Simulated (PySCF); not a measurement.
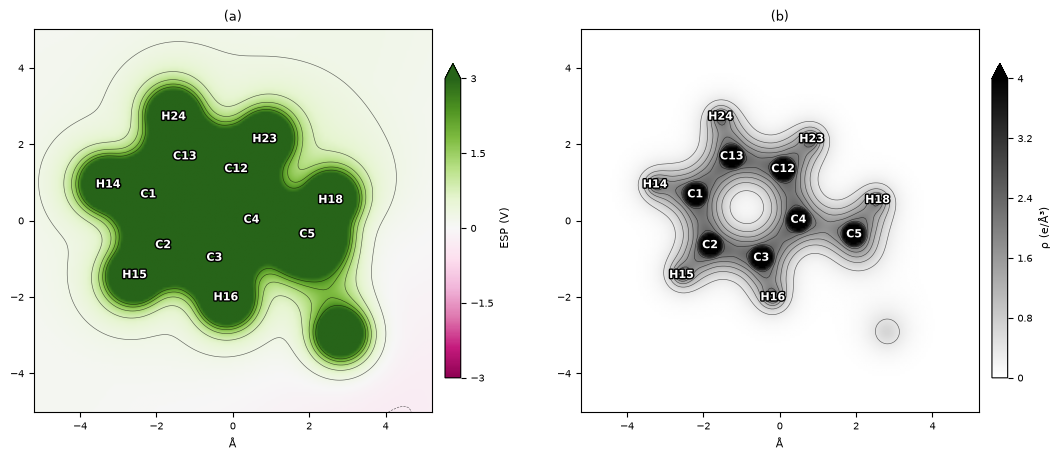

The picture shows: C12H11N (SMILES c1ccc(Cc2cccnc2)cc1). (a) electrostatic potential; (b) total electron density on the plane of atoms C3, C4 and C5.

Geometry: GFN2-xTB.

Level of theory: B3LYP/6-31G*, SCF density, gas phase, non-relativistic (PySCF 2.14.0).

```csv
atom,x (Å),y (Å),z (Å)
C,-3.3403,0.7068,0.5993
C,-2.4198,0.3737,1.5794
C,-1.2802,-0.3354,1.2484
C,-1.0453,-0.7225,-0.0658
C,0.2194,-1.4653,-0.4118
C,1.4116,-0.5808,-0.1723
C,1.5748,0.6048,-0.8817
C,2.6720,1.4057,-0.6190
C,3.5708,0.9913,0.3534
N,3.4266,-0.1293,1.0375
C,2.3766,-0.8885,0.7798
C,-1.9716,-0.3834,-1.0414
C,-3.1141,0.3255,-0.7112
H,-4.2303,1.2618,0.8568
H,-2.5910,0.6688,2.6044
H,-0.5603,-0.5908,2.0133
H,0.3038,-2.3639,0.2037
H,0.1930,-1.7683,-1.4613
H,0.8460,0.8929,-1.6267
H,2.8258,2.3306,-1.1536
H,4.4452,1.5799,0.5982
H,2.3058,-1.7966,1.3668
H,-1.8022,-0.6787,-2.0677
H,-3.8279,0.5813,-1.4806
```

### Describe what can be read from this map.

Atoms in the plane: C and H. C–C (1.38 Å): the density is about 2.2 e/Å³ at the midpoint. C–H (1.08 Å): ρ at the midpoint is about 2 e/Å³. C–C (1.51 Å): ρ is about 1.7 e/Å³ halfway. The potential has no marked negative region in this plane.

The B3LYP/6-31G* NMR shielding run behind this (24 atoms in its input) needed 70 s (wall time) on one thread of Arm Neoverse V1, with a peak memory of 1 GiB. The host was shared with other jobs, which can slow a run.
